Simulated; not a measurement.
# GeSe (puckered): band gap by G0W0 on PBE, part 2 of 2

How far does one-shot GW move the PBE gap of GeSe (puckered)?

PBE, then G0W0 on it, plane waves, PAW. Known limits of the many-body steps: finite bands, screening cutoff and k mesh; no spin-orbit coupling in G0W0.

So far. Step 2 (Relaxation): The program's warnings for this run: band table not solved further. Step 3 (Bands along the symmetry lines): Over mesh and path the gap is 1.113 eV, from k = (0.400, 0.000, 0.000) to k = (0.000, 0.400, 0.000). The least direct gap found is 1.129 eV, at k = (0.400, 0.000, 0.000). On the 4×6×1 mesh alone the same run gives 1.831 eV, so that mesh misses an edge of PBE: 1.831 − 1.113 = +0.718 eV. The program's warnings for this run: xc potential rough in thin density.

### Step 4. The quasiparticle correction

G0W0 replaces the xc potential by a self-energy built once from the orbitals of the start. Levels are corrected in the window of bands that the input names, at points of the mesh.

This step: G0W0 on PBE, plane waves, PAW.

File input.yaml:

```yaml
crystal:
  lattice:
    - [4.2484537565, 0.0, 0.0]
    - [0.0, 3.9543661271, 0.0]
    - [0.0, 0.0, 28.4]
  atoms:
    - { symbol: Ge, position: [0.0958981502, 0.25, 0.4573275073] }
    - { symbol: Ge, position: [0.5958981502, 0.75, 0.5426724927] }
    - { symbol: Se, position: [0.5121018498, 0.75, 0.4542737325] }
    - { symbol: Se, position: [1.0121018498, 0.25, 0.5457262675] }
  periodic: [true, true, false]
kpoints:
  mp_grid: { grid: [6, 6, 1] }
hamiltonian:
  xc: pbe
scf:
  occupations: { method: fixed }
  convergence: { dr2_threshold: 1.0e-10 }
gw:
  n_empty_bands: 925
  ecut_chi: 90.0
  qp_bands: [v2, c2]
  qp_kpoints: band_edges
  screening: { model: contour_deformation }
```

On the command line:

```
$ dft run input.yaml --threads 3 --pin off --max-ram 92160MiB --backend cuda --events-out ev --progress --plain --runs-dir out --devices 1 --max-vram 13GiB
```

Numbers of over 12 decimals in the logs are rounded to 6 here.

Log:

```text
GPUs: using 1 of 1 available (devices: 1).
[...]
GPU FFT provider: cuFFT
GPU libraries: cuBLAS 13.8.2, cuFFT 12.4.0, cuSOLVER 12.3.4
Crystal: 4 atoms, lattice volume = 477.118 Å³
Basis set: ecut = 420 eV, 9305 PW (Γ)
Bands: 36, of which v1, the nominal top of the filled ones, is band 30 counted from 1 (29 counted from 0)
Symmetry: 4 space group operations
[...]
k-points: 16 of 36 (time reversal used)
[...]
GPU buffer pool allocated for 155520 grid points (all kernels)
[...]
SCF iter   1: F=—  HF=-19528.942091 eV  |F-HF|=—  |Δ(HF+E_count)|=         —  Δρ=1.05e-3  dr2=2.32e-2  ethr=1.77e-3  ⟨swp⟩=6.4  Hψ=2107  notcnv=0  defer=61
[...]
SCF iter  10: F=-19528.933254 eV  HF=-19528.933254 eV  |F-HF|=7.28e-12  |Δ(HF+E_count)|=  1.09e-11  Δρ=2.54e-8  dr2=3.13e-12  ethr=1.00e-12  ⟨swp⟩=3.0  Hψ=1304  notcnv=0
SCF 1 converged in 10 iterations: F = -19528.933254 eV  dr2 = 3.13e-12
[...]
the band table was solved once the SCF had ended and its energy, with any forces and stress, was formed, with the checks that follow a solve (2890 applications of the Hamiltonian). They found nothing against the state; the energy, forces and stress were not computed again (output.eigenvalues in the input reference)
[...]
G₀W₀ screening: q 1/16
[... further progress lines ...]
SCF converged after 10 iterations
Free energy (F): -19528.933254 eV
[...]
Internal energy: -19528.933254 eV  (E = F + TS)
E sigma→0 (E₀):  -19528.933254 eV
Fermi energy:    -4.665232 eV
[...]
--- Band table (eV; the first three rows and the last of 16) ---
  k-point 0: bands = [... 26 lower, -7.7655, -6.4037, -6.3702, -5.2769, -2.9370, -1.7080 (-1.7080°), -1.0134 (-1.0134°), -0.4320 (-0.4381°), ... 2 higher]
  k-point 1: bands = [... 26 lower, -7.5509, -6.5090, -5.8133, -5.3673, -2.8892, -1.6763 (-1.6763°), -1.2301 (-1.2301°), -1.0767 (-1.0767°), ... 2 higher]
  k-point 2: bands = [... 26 lower, -7.0669, -6.3813, -5.6735, -5.1250, -3.1137, -2.5631, -2.4903, -1.7421, ... 2 higher]
  k-point 15: bands = [... 26 lower, -8.2592, -8.2592, -6.3680, -6.3680, -1.3411, -1.3411, 0.5695, 0.5695, ... 2 higher]
  ° read free of the cell's end (the report's vacuum.weakly_bound_levels)
--- G₀W₀: contour deformation, 7 samples at zero and on the imaginary axis and 1 off it, 36 q-points, 925 empty bands' worth ---
  eigenvalues of the whole cell's RPA ε∞ on this k-mesh (on a slab, of 1 + 4πα/V) = 1.1704, 4.3551, 4.4367; static W/v taken at q = 0 is 0.451821
  bands read: the sum over 955 bands ends inside a degenerate multiplet in 7 slots, whose members it reads at an even weight; the widest, k=3: bands 955 to 956 (counted from 1) at 1/2 each
  gw.qp_kpoints: band_edges: 10 of 16 stored k-points solved, in 1 pass; an edge of the gap read off the rows below is read off those points alone
    valence top: of the k-points left out ik 13 came nearest to being solved in a further pass, in band 30 (counted from 1, as in the quasiparticle table): it holds the edge there only if its correction is more favourable than any solved in that band by at least 0.682 eV; those differ by 0.168 eV
    conduction bottom: of the k-points left out ik 7 came nearest to being solved in a further pass, in band 32 (counted from 1, as in the quasiparticle table): it holds the edge there only if its correction is more favourable than any solved in that band by at least 0.470 eV; those differ by 0.137 eV
    ik  band        ε_KS         Σx   Σc(E_QP)       V_xc       Z   E_QP_lin       E_QP  E_QP is
     0    29     -6.3702   -16.8560     1.8472   -14.4705  0.6957    -6.9210    -6.9084  root
     0    30     -5.2769   -16.6723     1.4806   -14.6486  0.7095    -5.8311    -5.8201  root
     0    31     -2.9370    -6.2823    -3.2975    -9.7945  0.7380    -2.7207    -2.7223  root
     0    32     -1.7080    -6.8377    -3.8419   -10.8603  0.7294    -1.5262    -1.5273  root
     1    29     -5.8133   -15.8795     1.3499   -14.0182  0.7022    -6.3360    -6.3247  root
     1    30     -5.3673   -16.6115     1.4846   -14.5751  0.7076    -5.9307    -5.9191  root
     1    31     -2.8892    -6.1611    -3.3539    -9.7455  0.7385    -2.6569    -2.6587  root
     1    32     -1.6763    -8.8838    -3.9399   -13.1419  0.7051    -1.3538    -1.3582  root
     2    29     -5.6735   -15.5155     1.2731   -13.6957  0.7041    -6.2329    -6.2203  root
     2    30     -5.1250   -15.6966     0.8597   -14.3480  0.7163    -5.6217    -5.6139  root
     2    31     -3.1137    -8.4788    -3.3493   -12.0901  0.7335    -2.8496    -2.8517  root
     2    32     -2.5631    -6.7618    -3.4601   -10.5031  0.7350    -2.2790    -2.2818  root
     3    29     -5.3440   -14.7796     0.7081   -13.5762  0.7158    -5.8476    -5.8392  root
     3    30     -5.3440   -14.7796     0.7081   -13.5762  0.7158    -5.8476    -5.8392  root
     3    31     -3.0721    -9.2238    -3.1681   -12.6542  0.7322    -2.8078    -2.8099  root
     3    32     -3.0721    -9.2238    -3.1681   -12.6542  0.7322    -2.8078    -2.8099  root
     4    29     -5.7621   -16.0344     1.3408   -14.2152  0.6991    -6.2519    -6.2405  root
     4    30     -5.4677   -16.5195     1.4941   -14.4749  0.7066    -6.0300    -6.0182  root
     4    31     -2.8751    -6.1443    -3.3228    -9.6903  0.7390    -2.6502    -2.6519  root
     4    32     -1.7227    -8.8411    -3.8978   -13.0280  0.6987    -1.4341    -1.4335  root
     5    29     -5.3631   -16.2197     1.2803   -14.4105  0.7083    -5.9027    -5.8921  root
     5    30     -5.2139   -16.4033     1.0992   -14.8176  0.7138    -5.7084    -5.7003  root
     5    31     -2.7785    -6.2553    -3.3816    -9.8787  0.7377    -2.5347    -2.5368  root
     5    32     -2.6641    -8.7059    -3.5167   -12.5193  0.7264    -2.3646    -2.3674  root
     6    29     -5.9222   -15.0998     1.1790   -13.4031  0.7024    -6.4525    -6.4399  root
     6    30     -5.1742   -16.0014     1.0638   -14.4226  0.7133    -5.6982    -5.6890  root
     6    31     -2.9986    -8.3126    -3.3864   -11.9798  0.7328    -2.7153    -2.7177  root
     6    32     -2.3179    -9.4838    -3.4478   -13.2360  0.7207    -2.0101    -2.0135  root
     8    29     -5.7641   -15.2461     1.0781   -13.6734  0.7035    -6.2698    -6.2587  root
     8    30     -4.6652   -15.8859     0.4760   -15.0261  0.7222    -5.0532    -5.0490  root
     8    31     -3.0757    -9.1047    -3.1499   -12.4846  0.7324    -2.8441    -2.8456  root
     8    32     -2.4909    -6.3499    -3.3900    -9.9889  0.7358    -2.2398    -2.2420  root
     9    29     -5.4967   -15.2093     0.9618   -13.7585  0.7098    -5.9946    -5.9855  root
     9    30     -4.9786   -16.1401     0.9166   -14.7441  0.7167    -5.4654    -5.4579  root
     9    31     -2.8626    -8.4971    -3.4108   -12.1955  0.7305    -2.5724    -2.5750  root
     9    32     -2.2675    -6.7830    -3.4799   -10.5297  0.7292    -1.9980    -2.0007  root
    12    29     -4.9419   -14.5829     0.1924   -14.0024  0.7243    -5.3343    -5.3300  root
    12    30     -4.9419   -14.5829     0.1924   -14.0024  0.7243    -5.3343    -5.3300  root
    12    31     -2.9153   -10.3715    -2.8749   -13.4828  0.7287    -2.6774    -2.6790  root
    12    32     -2.9153   -10.3715    -2.8749   -13.4828  0.7287    -2.6774    -2.6790  root
```

Run time: 3.2 min. Hardware: 1 × NVIDIA H100 80GB HBM3 (shared by 6 runs) with 3 threads of AMD EPYC 7R13 (Zen 3), shared host; peak memory 5.7 GiB; 5.3 min of CPU time.

Numbers from this step:

```
bands summed                                    : 955
plane waves in the screening matrix             : 919
q-points in the mesh                            : 36
G0W0 gap over the corrected points              : 2.197 eV
k of the valence top                            : 0.3333, 0, 0
k of the conduction bottom                      : 0, 0.3333, 0
starting gap on the mesh                        : 1.552 eV
Z at the valence top                            : 0.7222
Z at the conduction bottom                      : 0.7335
least direct G0W0 gap over the corrected points : 2.203 eV
```

Over 10 of 16 irreducible mesh points the G0W0 gap is 2.197 eV, from k = (0.333, 0.000, 0.000) to k = (0.000, 0.333, 0.000). The PBE gap of this run on the mesh is 1.552 eV. The two states that bound the G0W0 gap lie that far apart at the start, so the correction of the gap is 2.197 − 1.552 = +0.645 eV. The start of this run differs from the step before in mesh (4×6×1 and 6×6×1).

Labels follow the order of the start: v1 is the top filled band, c1 the lowest empty one; levels that stay degenerate share a row, the window can cut a multiplet, doubted levels are not marked in this list, bands outside the window were not corrected, and the list may be a part of the corrected levels. The levels before and after the correction (eV, zero at the valence-band top of each column):

```tsv
	conduction bottom	valence top
Kohn-Sham	1.55	0.00
G0W0	2.20	0.00
```

```tsv
	level	occupation	energy (eV)
Kohn-Sham	(0 0.333 0) v2	2	-1.008
Kohn-Sham	(0 0.333 0) v1	2	-0.460
Kohn-Sham	(0 0.333 0) c1	0	1.552
Kohn-Sham	(0 0.333 0) c2	0	2.102
Kohn-Sham	(0.333 0 0) v2	2	-1.099
Kohn-Sham	(0.333 0 0) v1	2	0.000
Kohn-Sham	(0.333 0 0) c1	0	1.590
Kohn-Sham	(0.333 0 0) c2	0	2.174
G0W0	(0 0.333 0) v2	2	-1.171
G0W0	(0 0.333 0) v1	2	-0.565
G0W0	(0 0.333 0) c1	0	2.197
G0W0	(0 0.333 0) c2	0	2.767
G0W0	(0.333 0 0) v2	2	-1.210
G0W0	(0.333 0 0) v1	2	0.000
G0W0	(0.333 0 0) c1	0	2.203
G0W0	(0.333 0 0) c2	0	2.807
```

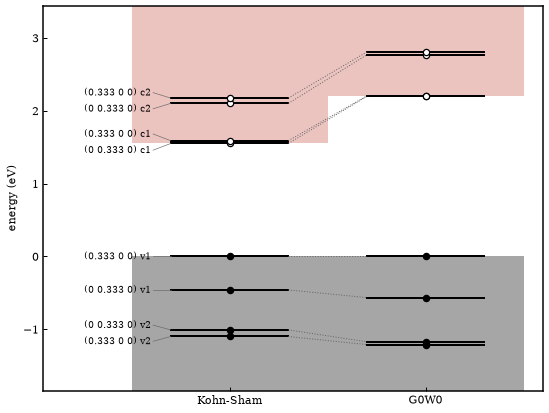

Levels before and after the correction. Shaded: valence and conduction bands. Filled marks are occupied levels, open marks empty ones.

The parts of the quasiparticle energy for the two states that bound the G0W0 gap, in eV on the run's own scale (QP = start + Σx + Σc − Vxc, with Σc at the quasiparticle energy):

```tsv
edge	k	band	start	Σx	Σc	Vxc	Z	QP
valence top	(0.333, 0.000, 0.000)	30	−4.665	−15.886	0.476	−15.026	0.722	−5.049
conduction bottom	(0.000, 0.333, 0.000)	31	−3.114	−8.479	−3.349	−12.090	0.734	−2.852
```

### Step 5. Spin-orbit coupling

This run has two-component orbitals with spin-orbit coupling.

This step: DFT, PBE with spin-orbit coupling, plane waves, PAW.

input.yaml, the sections that differ from step 4:

```yaml
kpoints:
  mp_grid: { grid: [4, 6, 1] }
  band_path:
    path:
      - [0.0, 0.0, 0.0]
      - [0.5, 0.0, 0.0]
      - [0.5, 0.5, 0.0]
      - [0.0, 0.5, 0.0]
      - [0.4, 0.0, 0.0]
      - [0.0, 0.4, 0.0]
    npoints: 1
scf:
  occupations: { method: fermi_dirac, width: 0.02 }
  n_extra_bands: 10
magnetization:
  noncollinear: true
  spin_orbit: true
output:
  eigenvalues: true
  forces: true
  stress: true
# crystal, hamiltonian: as in step 4
# gw: removed
```

Log:

```text
[...]
GPUs: using 1 of 1 available (devices: 1).
[...]
non-collinear run that drives no moment, with spin-orbit: no starting moment large enough to seed its density (crystal.atoms[].spin), no starting occupations that ask for one, no magnetisation constraint and no magnetic field, so the semilocal B_xc is pinned to zero
[...]
GPU FFT provider: cuFFT
GPU libraries: cuBLAS 13.8.2, cuFFT 12.4.0, cuSOLVER 12.3.4
Crystal: 4 atoms, lattice volume = 477.118 Å³
Basis set: ecut = 420 eV, 9305 PW (Γ), exchange–correlation on 60×54×384 points (8 copies of the dense FFT grid, shifted against one another)
Bands: 70, of which v1, the nominal top of the filled ones, is band 60 counted from 1 (59 counted from 0)
Symmetry: 4 space group operations + 4 with time reversal
[...]
k-points: 12 of 24 (time reversal used)
Projection manifold: j_resolved (fully-relativistic pseudo-atomic orbitals)
[...]
GPU buffer pool allocated for 155520 grid points (all kernels)
[...]
SCF iter   1: F=—  HF=-19529.714453 eV  |F-HF|=—  |Δ(HF+E_count)|=         —  Δρ=1.14e-2  dr2=9.77e-1  dr2_m=0.00e0 (ungated)  ethr=1.63e-3  |M|=0.00e0 ∫|m|=0.00e0 μB  |m|>n=0.0e0 m-floor=0.0e0 τ_xc=0.0e0  β_m=0.30  ⟨swp⟩=1.3  Hψ=6038  notcnv=0
[...]
spin=Noncollinear: Resta preconditioning applied to the charge; magnetization (m_x, m_y, m_z) channels mix plain (no charge-response kernel on spin).
SCF iter   2: F=—  HF=-19529.518173 eV  |F-HF|=—  |Δ(HF+E_count)|=   1.96e-1  Δρ=6.75e-3  dr2=2.44e-1  dr2_m=0.00e0 (ungated)  ethr=1.63e-3  |M|=0.00e0 ∫|m|=0.00e0 μB  |m|>n=0.0e0 m-floor=0.0e0 τ_xc=0.0e0  β_m=0.43  ⟨swp⟩=3.3  Hψ=1201  notcnv=0
[...]
SCF iter   8: F=-19529.475850 eV  HF=-19529.475849 eV  |F-HF|=7.88e-8  |Δ(HF+E_count)|=   6.05e-7  Δρ=2.61e-6  dr2=3.25e-8  dr2_m=0.00e0 (ungated)  ethr=1.67e-10  |M|=0.00e0 ∫|m|=0.00e0 μB  |m|>n=0.0e0 m-floor=0.0e0 τ_xc=0.0e0  ⟨swp⟩=17.6  Hψ=4548  notcnv=0
SCF 1 converged in 8 iterations: F = -19529.475850 eV  dr2 = 3.25e-8
[...]
SCF converged after 8 iterations
Magnetization: |M| = 0.0000 μB,  M = (+0.0000, +0.0000, +0.0000) μB
Absolute magnetization: 0.0000 μB (∫|m|)
  site 0: m = (+0.0000, +0.0000, +0.0000) μB, |m| = 0.0000 μB  (R = 1.05 Å)
  site 1: m = (+0.0000, +0.0000, +0.0000) μB, |m| = 0.0000 μB  (R = 1.05 Å)
  site 2: m = (+0.0000, +0.0000, +0.0000) μB, |m| = 0.0000 μB  (R = 1.05 Å)
  site 3: m = (+0.0000, +0.0000, +0.0000) μB, |m| = 0.0000 μB  (R = 1.05 Å)
Free energy (F): -19529.475850 eV
[...]
Internal energy: -19529.475850 eV  (E = F + TS)
E sigma→0 (E₀):  -19529.475850 eV
Fermi energy:    -4.032491 eV
[...]
--- Forces (eV/Å), atoms counted from 1 ---
  atom   1  Ge    -0.02446885    -0.00000000    -0.00414194
  atom   2  Ge    -0.02446885    -0.00000000     0.00414194
  atom   3  Se     0.02446211     0.00000000    -0.03204726
  atom   4  Se     0.02446211     0.00000000     0.03204726
  max |Σ_I F_I| component: 1.35e-5 eV/Å
--- 2D stress c σ (N/m, compression-positive) ---
        0.215298      -0.000000       0.000000
       -0.000000       0.408763       0.000000
        0.000000       0.000000       0.000000
  P = ½ c Tr σ = 0.3120 N/m
--- Band table (eV; the first three rows and the last of 12) ---
  k-point 0: bands = [... 56 lower, -6.2735, -6.2735, -5.2599, -5.2599, -2.9389, -2.9389, -1.7094 (-1.7093°), -1.7094 (-1.7093°), ... 6 higher]
  k-point 1: bands = [... 56 lower, -5.9278, -5.7300, -5.3535, -5.3299, -2.8951, -2.8928, -1.7509, -1.6060 (-1.6060°), ... 6 higher]
  k-point 2: bands = [... 56 lower, -5.6766, -5.6673, -5.1461, -5.0789, -3.1262, -3.1135, -2.5863, -2.5773, ... 6 higher]
  k-point 11: bands = [... 56 lower, -6.4151, -6.4151, -6.3201, -6.3201, -1.3615, -1.3615, -1.3302, -1.3302, ... 6 higher]
  ° read free of the cell's end (the report's vacuum.weakly_bound_levels)
```

Run time: 9.6 s. Hardware: 1 × NVIDIA H100 80GB HBM3 (shared by 6 runs) with 3 threads; peak memory 1.2 GiB; 17 s of CPU time.

This step gave:

```
gap                             : 1.085 eV
valence top at                  : k = (0.400, 0.000, 0.000)
conduction bottom at            : k = (0.000, 0.400, 0.000)
least direct gap                : 1.118 eV
cell height                     : 28.4 Å
thickness between outer atoms   : 2.597 Å
ionisation potential (top face) : 4.468 eV
electron affinity (top face)    : 3.383 eV
```

Over mesh and listed points the gap is 1.085 eV, from k = (0.400, 0.000, 0.000) to k = (0.000, 0.400, 0.000). The least direct gap found is 1.118 eV, at k = (0.400, 0.000, 0.000). On the 4×6×1 mesh alone the same run gives 1.813 eV, so that mesh misses an edge of PBE+SOC: 1.813 − 1.085 = +0.728 eV. PBE+SOC against PBE: 1.085 − 1.113 = −0.028 eV, with the same mesh, set of files (read in its fully relativistic form for the spin-orbit run) and cutoff, and both edges at the same k points. The spin-orbit run sees mesh and listed points alone, so its gap is an upper bound: the coupling can move an edge off these points, the more so as this crystal has no centre of inversion, and the change over the zone, its sign included where it is small, is not known.

### Step 6. The runs together

Each gap is the least one over the points named; times are wall times on shared hosts, not benchmarks. A G0W0 time includes the run's own self-consistent start. Runs with listed points see these and the mesh alone, so an edge that moves elsewhere is missed. Rows marked * are further runs, not shown as steps, whose inputs differ from the G0W0 step on the same start in the columns given; solver thresholds can differ too.

```tsv
level	mesh	files, cutoff	bands summed, screening	points	gap (eV)	valence top	conduction bottom	least direct gap (eV)	time
PBE	4×6×1	soft_2 PAW, 420 eV	-	mesh and path	1.113	(0.400, 0.000, 0.000)	(0.000, 0.400, 0.000)	1.129	8.7 s
PBE+SOC	4×6×1	soft_2 PAW, 420 eV	-	mesh and listed points	1.085	(0.400, 0.000, 0.000)	(0.000, 0.400, 0.000)	1.118	9.6 s
G0W0@PBE*	6×6×1	soft_2 PAW, 420 eV	413, 50 eV	10 of 16 irreducible mesh points	2.085	(0.333, 0.000, 0.000)	(0.000, 0.333, 0.000)	2.116	56 s
G0W0@PBE	6×6×1	soft_2 PAW, 420 eV	955, 90 eV	10 of 16 irreducible mesh points	2.197	(0.333, 0.000, 0.000)	(0.000, 0.333, 0.000)	2.203	3.2 min
```

### Step 7. Outcome

| Property | Result |
| --- | --- |
| PBE gap over mesh and path | 1.113 eV, from k = (0.400, 0.000, 0.000) to k = (0.000, 0.400, 0.000) |
| G0W0@PBE gap over 10 of 16 irreducible mesh points | 2.197 eV, from k = (0.333, 0.000, 0.000) to k = (0.000, 0.333, 0.000) |
| PBE+SOC gap over mesh and listed points | 1.085 eV |
| GW settings | 6×6×1 mesh, 925 empty bands, screening to 90 eV |
| known limits | finite bands, screening cutoff and k mesh; no spin-orbit coupling in G0W0 |

Over 10 of 16 irreducible mesh points the G0W0 gap is 2.197 eV, from k = (0.333, 0.000, 0.000) to k = (0.000, 0.333, 0.000). The PBE gap of this run on the mesh is 1.552 eV. The two states that bound the G0W0 gap lie that far apart at the start, so the correction of the gap is 2.197 − 1.552 = +0.645 eV. The valence state moves by −5.049 − (−4.665) = −0.384 eV and the conduction state by −2.852 − (−3.114) = +0.262 eV, on the run's own scale; with 413 bands the edge states move by −0.083 and +0.450 eV, so the split between the edges depends on the bands and cutoff. Over mesh and path, PBE puts the valence top at k = (0.400, 0.000, 0.000) and conduction bottom at k = (0.000, 0.400, 0.000), where no G0W0 correction was computed. The G0W0 gap over the whole zone is therefore not known from this run; at its settings it can only be equal to or under the 2.197 eV found, and no correction is carried over from another point. For the start itself the gap is 1.113 eV over mesh and path and 1.552 eV on the mesh of the G0W0 run, in runs that differ in mesh (4×6×1 and 6×6×1). From 413 bands and 50 eV to 955 bands and 90 eV the gap moves by 2.197 − 2.085 = +0.112 eV; bands and screening cutoff rise together, so their parts are not told apart. Two runs can't test a law of convergence, so the limit is not known. PBE+SOC against PBE: 1.085 − 1.113 = −0.028 eV, with the same mesh, set of files (read in its fully relativistic form for the spin-orbit run) and cutoff, and both edges at the same k points. The spin-orbit run sees mesh and listed points alone, so its gap is an upper bound: the coupling can move an edge off these points, the more so as this crystal has no centre of inversion, and the change over the zone, its sign included where it is small, is not known. What spin-orbit coupling does to the G0W0 levels was not computed, so no sum with the G0W0 gap is formed. The G0W0 runs are scalar-relativistic. No pair of G0W0 runs that differ in the mesh alone is shown (6×6×1 is a supercell whose nearest images lie 24 Å apart), so the error from the mesh is not known here. G0W0 is shown with one set of atomic data (soft_2 PAW), so the error from the files is not known here.

[Paths, hosts, dates, memory and timing lines, banners, echoed tables and standing remarks are left out of the program output.]

[Logs are printed without paths, hosts, clocks, repeated set-up lines and the standing remarks that a program may print on its own settings, such as how far it seeks lower states.]

[Runs of the session that timed out or met a known fault of the program may be left out.]

[Cells called generated may have been cut or substituted from an entry of the Crystallography Open Database or the Materials Project.]

[Hosts, paths, dates, database ids (printed as entryN), source tags and the programs' standing remarks are cut or masked in the printed files.]
